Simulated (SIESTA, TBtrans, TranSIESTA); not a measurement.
# Transport through 7 atomic layers of Ge(001) between NiSi2(001) leads (relaxed at zero bias, lead layers held), part 3 of 4

Aim: how much does the transmission of 7 atomic layers of Ge(001) between NiSi2(001) leads (relaxed at zero bias, lead layers held) hang on the level of theory, and what does each level cost? The current runs along the third cell vector; the first and last atoms are layers of the leads.

SIESTA 5.4.2, TranSIESTA 5.4.2 and TBtrans 5.4.2; PBE, numerical atomic orbitals (DZP), PseudoDojo norm-conserving files converted to PSML; other levels are named step by step (the session's first sound run).

So far, conductance of the junction (G₀): step 5 (transmission at zero bias) 0.175. Also channels at the energy nearest the Fermi level, one spin: step 5 0.984.

### 7. Transmission at zero bias, case periodic cell

This step: PBE, numerical atomic orbitals (DZP), PseudoDojo norm-conserving files converted to PSML; Hamiltonian of the periodic cell between leads' self-energies (TBtrans 5.4.2).

TBT.fdf reads:

```
TS.Voltage 0 eV
TBT.HS DEV.TSHS
%block TBT.k
  14 0 0 0.0
  0 14 0 0.0
  0 0 1 0.0
%endblock TBT.k
%block TBT.Contour.line
  from -0.62 eV to 0.62 eV
  delta 0.04 eV
  method mid-rule
%endblock TBT.Contour.line
TBT.T.Bulk true
TBT.DOS.Gf true
TBT.T.Eig 0
TBT.Elecs.Eta 0.0001 eV
%include DEV.fdf
```

Run with:

```console
> OMP_NUM_THREADS=1 mpirun -n 8 tbtrans TBT.fdf > periodic.tbt0.out
```

Output:

```text
[set-up: chosen lines alone; mixer, timer, moment and ruler lines and repeats of a warning are left out throughout]
                           *  WELCOME TO TBtrans  *
reinit: Reading from file TBT.fdf
reinit: System Label: DEV
tbt: Number of transport k-points = 100
tbt: Electronic temperature (reference)             =  300.0000 K
tbt: No applied bias
tbt:           >> Electrodes <<
tbt: >> Left
tbt:   Chemical shift                               =    0.000000 eV
tbt:   Electronic temperature                       =  300.000000 K
[...]
tbt:   Electronic temperature                       =  300.000000 K
tbt:   Electrode self-energy imaginary Eta          =  0.1000E-03 eV
ts:              >> TBtrans contour <<
 Left principal cell is perfect!
 Right principal cell is perfect!
Region (21): [A]-device
  [ 13 -- 33 ]
  [ 1 -- 12 ]
  [ 13 -- 19 ]
  [ 34 -- 45 ]
  [ 26 -- 33 ]
Region (4): [TRI] device region
tbt: [memory] sum of electrode and sparse: 26.381 MB
tbt: Estimated file size of DEV.TBT.nc: 8.229 MB
[...]
Currents (ensure entire Fermi function window):
Left -> Right, V [V] / I [A]:  0.00000     V /  0.00000     A
Left -> Right, V [V] / P [W]:  0.00000     V /  0.00000     W
```

Elapsed: 2.7 min, on 8 MPI ranks of Arm Neoverse V2, shared host; peak memory 0.57 GiB.

One spin. Transmission against energy, zero at the Fermi level:

```
energy (eV)  transmission
     -0.600         0.239
     -0.520         0.218
     -0.440         0.201
     -0.400         0.173
     -0.320         0.137
     -0.240         0.170
     -0.160         0.262
     -0.120         0.202
     -0.040         0.195
      0.000         0.162
      0.040         0.165
      0.120         0.181
      0.160         0.196
      0.240         0.188
      0.320         0.215
      0.400         0.212
      0.440         0.208
      0.520         0.215
      0.600         0.233
```

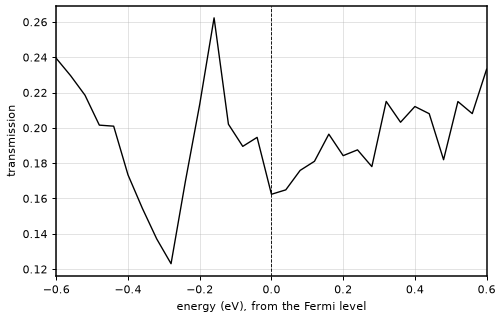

Transmission, plotted against energy.

The conductance is 0.175 G0, within 0.5 % of that of the case PBE, DZP. Per area that is a resistance of 0.0109 Ω µm², or 9.00 fΩ m² once the contact resistance of the lead's 0.9904 channels (thermal mean) is taken off.

### 8. The junction at zero bias, case basis SZP, periodic cell

This step: PBE, numerical atomic orbitals (SZP), PseudoDojo norm-conserving files converted to PSML; periodic run of the junction (SIESTA 5.4.2).

Changed here: basis SZP, periodic cell. A smaller basis is cheaper as a rule and a larger one more complete; the conductance shows what that is worth. The electrode was run again at this level first.

DEV.fdf reads:

```
SystemLabel DEV
NumberOfAtoms 45
NumberOfSpecies 3
%block ChemicalSpeciesLabel
  1 28 Ni
  2 14 Si
  3 32 Ge
%endblock ChemicalSpeciesLabel
LatticeConstant 1.0 Ang
%block LatticeVectors
  3.846661 0.000000 0.000000
  0.000000 3.846661 0.000000
  0.000000 0.000000 44.632000
%endblock LatticeVectors
AtomicCoordinatesFormat Ang
%block AtomicCoordinatesAndAtomicSpecies
  0.000000 0.000000 0.680000 1
  1.923330 0.000000 2.040000 2
  0.000000 1.923330 2.040000 2
  1.923330 1.923330 3.400000 1
  1.923330 0.000000 4.760000 2
  0.000000 1.923330 4.760000 2
  0.000000 0.000000 6.120000 1
  1.923330 0.000000 7.480000 2
  0.000000 1.923330 7.480000 2
  1.923330 1.923330 8.840000 1
  1.923330 0.000000 10.200000 2
  0.000000 1.923330 10.200000 2
  -0.000000 -0.000000 11.502927 1
  1.923330 0.000000 12.801084 2
  -0.000000 1.923330 12.805915 2
  1.923331 1.923331 14.120842 1
  1.923332 0.000002 15.344255 2
  0.000000 1.923330 15.506596 2
  0.000000 -0.000001 17.119280 3
  1.923330 -0.000000 18.728407 3
  1.923330 1.923330 20.188045 3
  -0.000001 1.923329 21.635857 3
  -0.000013 -0.000002 23.085093 3
  1.923320 -0.000000 24.545662 3
  1.923330 1.923330 26.160040 3
  1.923330 -0.000000 27.955694 2
  -0.000000 1.923330 27.791296 2
  -0.000000 -0.000000 29.190030 1
  1.923330 -0.000000 30.523283 2
  -0.000000 1.923330 30.525308 2
  1.923330 1.923331 31.835173 1
  1.923330 -0.000000 33.142182 2
  -0.000000 1.923331 33.148925 2
  0.000000 0.000000 34.432000 1
  1.923330 0.000000 35.792000 2
  0.000000 1.923330 35.792000 2
  1.923330 1.923330 37.152000 1
  1.923330 0.000000 38.512000 2
  0.000000 1.923330 38.512000 2
  0.000000 0.000000 39.872000 1
  1.923330 0.000000 41.232000 2
  0.000000 1.923330 41.232000 2
  1.923330 1.923330 42.592000 1
  1.923330 0.000000 43.952000 2
  0.000000 1.923330 43.952000 2
%endblock AtomicCoordinatesAndAtomicSpecies
XC.Functional GGA
XC.Authors PBE
PAO.BasisSize SZP
PAO.EnergyShift 0.01 Ry
PAO.SplitNorm 0.15
Mesh.Cutoff 300 Ry
ElectronicTemperature 300 K
Spin non-polarized
MaxSCFIterations 200
SCF.MustConverge true
SCF.DM.Tolerance 0.0001
SCF.H.Tolerance 0.001 eV
SCF.Mixer.Method Pulay
SCF.Mixer.Weight 0.05
SCF.Mixer.History 10
WriteMullikenPop 1
%block kgrid.MonkhorstPack
  8 0 0 0.0
  0 8 0 0.0
  0 0 2 0.0
%endblock kgrid.MonkhorstPack
%block TS.Elecs
  Left
  Right
%endblock TS.Elecs
%block TS.Elec.Left
  HS ELEC.TSHS
  DM-init bulk
  chemical-potential Left
  semi-inf-direction -A3
  electrode-position 1
  bulk true
  Eta 0.0001 eV
  Out-of-core true
  tbt.Out-of-core false
%endblock TS.Elec.Left
%block TS.Elec.Right
  HS ELEC.TSHS
  DM-init bulk
  chemical-potential Right
  semi-inf-direction +A3
  electrode-position end -1
  bulk true
  Eta 0.0001 eV
  Out-of-core true
  tbt.Out-of-core false
%endblock TS.Elec.Right
%block TS.ChemPots
  Left
  Right
%endblock TS.ChemPots
%block TS.ChemPot.Left
  mu V/2
  contour.eq
    begin
      C-Left
      T-Left
    end
%endblock TS.ChemPot.Left
%block TS.Contour.C-Left
  part circle
  from -130.0 eV + V/2 to -10 kT + V/2
  points 40
  method g-legendre
%endblock TS.Contour.C-Left
%block TS.Contour.T-Left
  part tail
  from prev to inf
  points 10
  method g-fermi
%endblock TS.Contour.T-Left
%block TS.ChemPot.Right
  mu -V/2
  contour.eq
    begin
      C-Right
      T-Right
    end
%endblock TS.ChemPot.Right
%block TS.Contour.C-Right
  part circle
  from -130.0 eV - V/2 to -10 kT - V/2
  points 40
  method g-legendre
%endblock TS.Contour.C-Right
%block TS.Contour.T-Right
  part tail
  from prev to inf
  points 10
  method g-fermi
%endblock TS.Contour.T-Right
TS.Elecs.Neglect.Principal true
TS.Contours.Eq.Pole 2.5 eV
%block TS.Contours.nEq
  neq
%endblock TS.Contours.nEq
%block TS.Contour.nEq.neq
  part line
  from -|V|/2 - 5 kT to |V|/2 + 5 kT
  delta 0.02 eV
  method mid-rule
%endblock TS.Contour.nEq.neq
Diag.ParallelOverK true
SaveElectrostaticPotential true
DM.UseSaveDM true
SolutionMethod diagon
TS.HS.Save true
```

Run with:

```console
> OMP_NUM_THREADS=1 mpirun -n 8 siesta DEV.fdf > szp.scf0.out
```

Output:

```text
[...]
initatomlists: Number of atoms, orbitals, and projectors:     45   488   810
siesta: k-grid: Number of k-points = 77
Attempting to read DM from file... Failed...
InitMesh: MESH = 48 x 48 x 480 = 1105920
[...]
iscf     Eharris(eV)        E_KS(eV)     FreeEng(eV)     dDmax    Ef(eV) dHmax(eV)
[...]
scf:   28   -74768.776230   -74768.776230   -74768.806687  0.000075 -3.620625  0.001326
   scf:   29   -74768.776229   -74768.776229   -74768.806688  0.000028 -3.620593  0.001223
   scf:   30   -74768.776228   -74768.776229   -74768.806688  0.000023 -3.620545  0.001468
   scf:   31   -74768.776227   -74768.776228   -74768.806688  0.000022 -3.620511  0.000708
[...]
SCF Convergence by DM+H criterion
max |DM_out - DM_in|         :     0.0000220047
max |H_out - H_in|      (eV) :     0.0007076763
SCF cycle converged after 31 iterations
siesta:         Total =  -74768.776228
siesta:         Fermi =      -3.620511
Job completed
```

It took 3 min on 8 MPI ranks; peak memory 2.6 GiB.

Counted from each run's Fermi level, the end layer's on-site energies lie 0.058 eV from those of the bulk electrode, a step that scatters a little. The largest force on an atom between the electrode layers is 0.52 eV/Å.

### 9. T(E) at 0 V, case basis SZP, periodic cell

This step: PBE, numerical atomic orbitals (SZP), PseudoDojo norm-conserving files converted to PSML; Hamiltonian of the periodic cell between leads' self-energies (TBtrans 5.4.2).

TBT.fdf is that of step 7.

Run with:

```console
> OMP_NUM_THREADS=1 mpirun -n 8 tbtrans TBT.fdf > szp.tbt0.out
```

Output:

```text
[set-up: chosen lines alone; mixer, timer, moment and ruler lines and repeats of a warning are left out throughout]
                           *  WELCOME TO TBtrans  *
reinit: Reading from file TBT.fdf
reinit: System Label: DEV
tbt: Number of transport k-points = 100
tbt: Electronic temperature (reference)             =  300.0000 K
tbt: No applied bias
tbt:           >> Electrodes <<
tbt: >> Left
tbt:   Chemical shift                               =    0.000000 eV
tbt:   Electronic temperature                       =  300.000000 K
[...]
tbt:   Electronic temperature                       =  300.000000 K
tbt:   Electrode self-energy imaginary Eta          =  0.1000E-03 eV
ts:              >> TBtrans contour <<
 Left principal cell is perfect!
 Right principal cell is perfect!
Region (21): [A]-device
  [ 13 -- 33 ]
  [ 1 -- 12 ]
  [ 13 -- 19 ]
  [ 34 -- 45 ]
  [ 26 -- 33 ]
Region (4): [TRI] device region
tbt: [memory] sum of electrode and sparse: 17.527 MB
tbt: Estimated file size of DEV.TBT.nc: 5.816 MB
[...]
Currents (ensure entire Fermi function window):
Left -> Right, V [V] / I [A]:  0.00000     V /  0.00000     A
Left -> Right, V [V] / P [W]:  0.00000     V /  0.00000     W
```

The job ended after 57 s (8 MPI ranks; peak memory 0.46 GiB).

One spin. Transmission against energy, zero at the Fermi level:

```csv
energy (eV),transmission
-0.600,0.225
-0.520,0.211
-0.400,0.169
-0.320,0.131
-0.240,0.156
-0.160,0.230
-0.120,0.214
-0.040,0.157
0.000,0.180
0.040,0.171
0.080,0.195
0.120,0.156
0.160,0.184
0.240,0.149
0.320,0.180
0.400,0.215
0.520,0.221
0.600,0.204
```

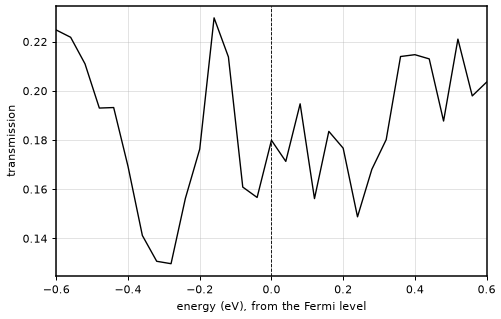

Transmission, plotted against energy.

The conductance is 0.173 G0, 1.6 % under that of the case PBE, DZP. Per area that is a resistance of 0.0111 Ω µm², or 9.17 fΩ m² once the contact resistance of the lead's 1.003 channels (thermal mean) is taken off.

### 10. Self-consistent junction, 0 V, case functional LDA, periodic cell

This step: LDA, numerical atomic orbitals (DZP), PseudoDojo norm-conserving files converted to PSML; periodic run of the junction (SIESTA 5.4.2).

Changed here: functional LDA, periodic cell. The functional moves the levels of the channel against the Fermi level. The electrode was run again at this level first.

DEV.fdf: that of step 8 with these lines changed.

```diff
@@ -62,5 +62,5 @@
 %endblock AtomicCoordinatesAndAtomicSpecies
-XC.Functional GGA
-XC.Authors PBE
-PAO.BasisSize SZP
+XC.Functional LDA
+XC.Authors PW92
+PAO.BasisSize DZP
 PAO.EnergyShift 0.01 Ry
```

Run with:

```console
> OMP_NUM_THREADS=1 mpirun -n 8 siesta DEV.fdf > lda.scf0.out
```

Output:

```text
[...]
initatomlists: Number of atoms, orbitals, and projectors:     45   692   810
siesta: k-grid: Number of k-points = 77
Attempting to read DM from file... Failed...
InitMesh: MESH = 48 x 48 x 480 = 1105920
[...]
iscf     Eharris(eV)        E_KS(eV)     FreeEng(eV)     dDmax    Ef(eV) dHmax(eV)
[...]
scf:   28   -74749.591624   -74749.591620   -74749.625749  0.000090 -3.938679  0.001532
   scf:   29   -74749.591621   -74749.591620   -74749.625749  0.000024 -3.938654  0.001047
   scf:   30   -74749.591623   -74749.591622   -74749.625749  0.000037 -3.938647  0.001042
   scf:   31   -74749.591621   -74749.591621   -74749.625749  0.000021 -3.938636  0.000603
[...]
SCF Convergence by DM+H criterion
max |DM_out - DM_in|         :     0.0000209215
max |H_out - H_in|      (eV) :     0.0006033810
SCF cycle converged after 31 iterations
siesta:         Total =  -74749.591621
siesta:         Fermi =      -3.938636
Job completed
```

Wall time 7 min (8 MPI ranks); peak memory 3.1 GiB.

Counted from each run's Fermi level, the end layer's on-site energies lie 0.027 eV from those of the bulk electrode, a small step on average.

### 11. Transmission at zero bias, case functional LDA, periodic cell

This step: LDA, numerical atomic orbitals (DZP), PseudoDojo norm-conserving files converted to PSML; Hamiltonian of the periodic cell between leads' self-energies (TBtrans 5.4.2).

TBT.fdf is that of step 9.

Run with:

```console
> OMP_NUM_THREADS=1 mpirun -n 8 tbtrans TBT.fdf > lda.tbt0.out
```

Output:

```text
[set-up: chosen lines alone; mixer, timer, moment and ruler lines and repeats of a warning are left out throughout]
                           *  WELCOME TO TBtrans  *
reinit: Reading from file TBT.fdf
reinit: System Label: DEV
tbt: Number of transport k-points = 100
tbt: Electronic temperature (reference)             =  300.0000 K
tbt: No applied bias
tbt:           >> Electrodes <<
tbt: >> Left
tbt:   Chemical shift                               =    0.000000 eV
tbt:   Electronic temperature                       =  300.000000 K
[...]
tbt:   Electronic temperature                       =  300.000000 K
tbt:   Electrode self-energy imaginary Eta          =  0.1000E-03 eV
ts:              >> TBtrans contour <<
 Left principal cell is perfect!
 Right principal cell is perfect!
Region (21): [A]-device
  [ 13 -- 33 ]
  [ 1 -- 12 ]
  [ 13 -- 19 ]
  [ 34 -- 45 ]
  [ 26 -- 33 ]
Region (4): [TRI] device region
tbt: [memory] sum of electrode and sparse: 26.338 MB
tbt: Estimated file size of DEV.TBT.nc: 8.229 MB
[...]
Currents (ensure entire Fermi function window):
Left -> Right, V [V] / I [A]:  0.00000     V /  0.00000     A
Left -> Right, V [V] / P [W]:  0.00000     V /  0.00000     W
```

It took 2.8 min on 8 MPI ranks; peak memory 0.57 GiB.

One spin. The transmission by energy, zero at the Fermi level:

| energy (eV) | transmission |
| --- | --- |
| -0.600 | 0.257 |
| -0.520 | 0.220 |
| -0.400 | 0.175 |
| -0.320 | 0.136 |
| -0.240 | 0.177 |
| -0.200 | 0.247 |
| -0.120 | 0.203 |
| -0.040 | 0.179 |
| 0.000 | 0.169 |
| 0.040 | 0.166 |
| 0.120 | 0.200 |
| 0.240 | 0.196 |
| 0.320 | 0.227 |
| 0.400 | 0.227 |
| 0.480 | 0.233 |
| 0.520 | 0.224 |
| 0.600 | 0.256 |

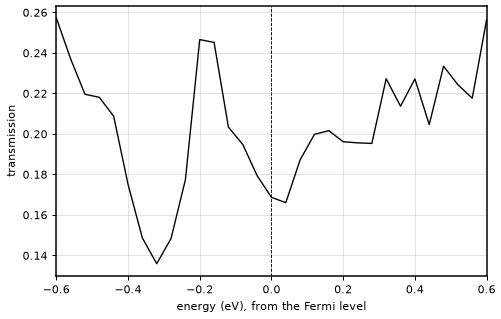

Transmission, plotted against energy.

The conductance is 0.175 G0, within 0.5 % of that of the case PBE, DZP. Per area that is a resistance of 0.0109 Ω µm², or 8.99 fΩ m² once the contact resistance of the lead's 1.008 channels (thermal mean) is taken off.

### 12. The junction at zero bias

This step: PBE, numerical atomic orbitals (DZP), PseudoDojo norm-conserving files converted to PSML; periodic run of the junction (SIESTA 5.4.2).

 The transverse mesh named in this case acts in the transmission step alone.

DEV.fdf: that of step 10 with these lines changed.

```diff
@@ -62,4 +62,4 @@
 %endblock AtomicCoordinatesAndAtomicSpecies
-XC.Functional LDA
-XC.Authors PW92
+XC.Functional GGA
+XC.Authors PBE
 PAO.BasisSize DZP
```

Run with:

```console
> OMP_NUM_THREADS=1 mpirun -n 8 siesta DEV.fdf > dense.scf0.out
```

Output:

```text
[...]
initatomlists: Number of atoms, orbitals, and projectors:     45   692   810
siesta: k-grid: Number of k-points = 77
Attempting to read DM from file... Failed...
InitMesh: MESH = 48 x 48 x 480 = 1105920
[...]
iscf     Eharris(eV)        E_KS(eV)     FreeEng(eV)     dDmax    Ef(eV) dHmax(eV)
[...]
scf:   26   -74779.963564   -74779.963564   -74779.994539  0.000099 -3.668666  0.004370
   scf:   27   -74779.963562   -74779.963563   -74779.994540  0.000036 -3.668619  0.002306
   scf:   28   -74779.963561   -74779.963562   -74779.994540  0.000048 -3.668534  0.001279
   scf:   29   -74779.963563   -74779.963563   -74779.994541  0.000029 -3.668491  0.000915
[...]
SCF Convergence by DM+H criterion
max |DM_out - DM_in|         :     0.0000286150
max |H_out - H_in|      (eV) :     0.0009147587
SCF cycle converged after 29 iterations
siesta:         Total =  -74779.963563
siesta:         Fermi =      -3.668491
Job completed
```

Run time: 6.7 min. Hardware: 8 MPI ranks; peak memory 3.1 GiB.

Counted from each run's Fermi level, the end layer's on-site energies lie 0.035 eV from those of the bulk electrode, a small step on average.

[end of part 3 of 4]

[Logs are printed without paths, hosts, clocks, repeated set-up lines and the standing remarks that a program may print on its own settings, such as how far it seeks lower states.]

[Hosts, paths, dates, database ids (printed as entryN), source tags and the programs' standing remarks are cut or masked in the printed files.]

[The hand estimate by Mott's formula is printed only where it lies within 25 % of the full integral.]
